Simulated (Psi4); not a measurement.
**Polarizability calculation, with input and output: AlOF2**

AlOF2, multiplicity 3, SMILES [O][Al]([F])[F], set up with BLYP/aug-cc-pCVDZ, UKS (Psi4 1.11).

The geometry comes from this level: PBE0-D4/def2-TZVP.

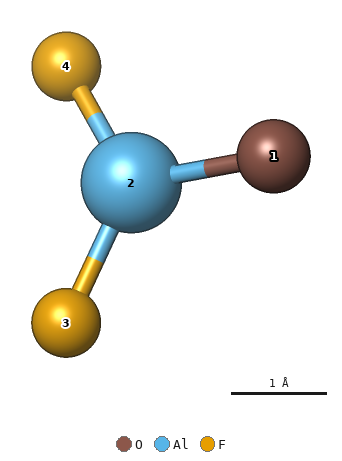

**Figure 1.** The structure (ball-and-stick view, seen at an oblique angle; atoms are numbered from 1 in the order of the input). Sticks mark near contacts.

Input (alf2o.in)
```
memory 1600 mb

molecule system {
  0 3
  O      0.682900    -0.910900     1.260000
  Al    -0.000600     0.004300    -0.032400
  F     -1.477200    -0.401600    -0.592500
  F      0.850400     1.247900    -0.655300
}

set basis aug-cc-pCVDZ
set reference uks

e_tot, wfn = properties('blyp', properties=['dipole_polarizabilities'], return_wfn=True)
```

Run on 1 thread of AMD EPYC (Zen 5), 16 GiB of memory available, shared host.

Launch command:
```bash
psi4 alf2o.in alf2o.out -n 1
```

Output
```
Psi4 1.11 release

qcelemental.exceptions.ValidationError: Inconsistent or unspecified chg/mult: sys chg: None, frag chg: [0.0], sys mult: None, frag mult: [3]

Printing out the relevant lines from the Psithon --> Python processed input file:
    from psi4.driver.wrapper_database import database, db, DB_RGT, DB_RXN
    from psi4.driver.wrapper_autofrag import auto_fragments
    psi4_io = core.IOManager.shared_object()
    core.set_memory_bytes(1600000000)

--> system = geometry("""
      0 3
      O      0.682900    -0.910900     1.260000
      Al    -0.000600     0.004300    -0.032400
      F     -1.477200    -0.401600    -0.592500
      F      0.850400     1.247900    -0.655300

!----------------------------------------------------------------------------------!
!                                                                                  !
!  Inconsistent or unspecified chg/mult: sys chg: None, frag chg: [0.0], sys mult: !
!     None, frag mult: [3]                                                         !
!                                                                                  !
!----------------------------------------------------------------------------------!

    Psi4 run time: 0:00:00.00
```

What the run reported

| quantity | value |
| --- | --- |
| outcome | refused by the program |

What went wrong

Some settings of this run were drawn to be unusual or wrong (multiplicity set to 3 (from 2)). The program refused the input: “Inconsistent or unspecified chg/mult: sys chg: None, frag chg: [0.0], sys mult: None, frag mult: [3]”

Cost: the Psi4 run behind this (4 atoms in its input) lasted 0.74 s of wall time on one thread of AMD EPYC 9R45 (Zen 5). The machine was shared with other jobs.
